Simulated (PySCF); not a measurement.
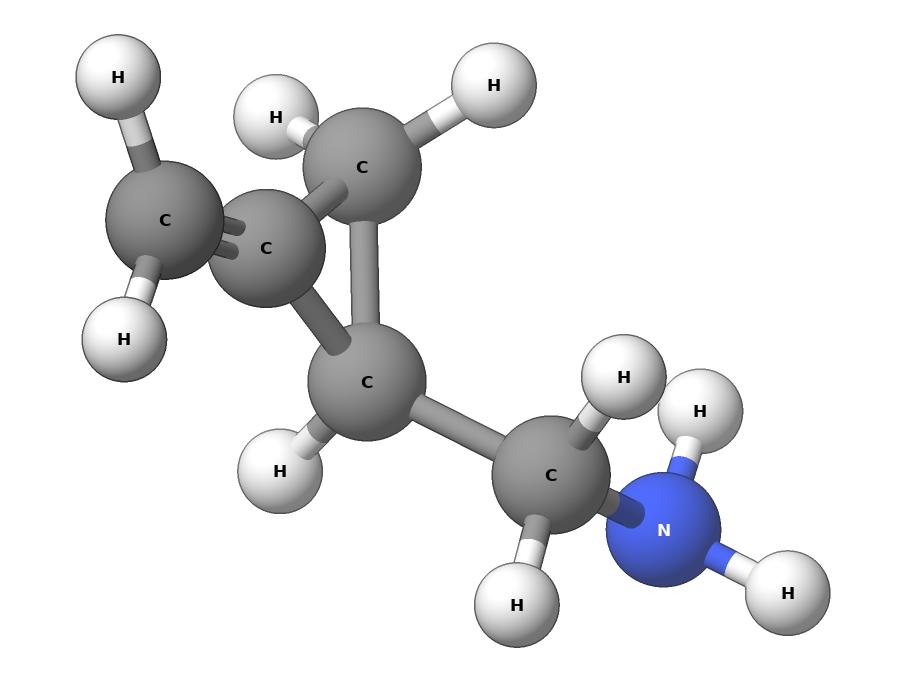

A ball-and-stick model of a molecule. Double and triple bonds are drawn as two and three sticks.

The geometry was computed by an optimisation with PBE0-D3(BJ)/def2-SVP. No frequency run is at hand to confirm it as a minimum.

Identify the structure.

It has 15 atoms: 5 carbon, 9 hydrogen and 1 nitrogen (C5H9N). SMILES: `C=C1C[C@H]1CN`. Independent rings (smallest set): 1 of 3 members. Among its groups: primary amine, alkene. This geometry has C1 symmetry. Coordination, clear cases only: 1 C trigonal planar; 1 C tetrahedral; 1 N trigonal pyramidal.

Timing: the PBE0-D3(BJ)/def2-SVP geometry optimisation behind this (15 atoms in its input) took 22 s of wall time on one thread (processor not recorded).
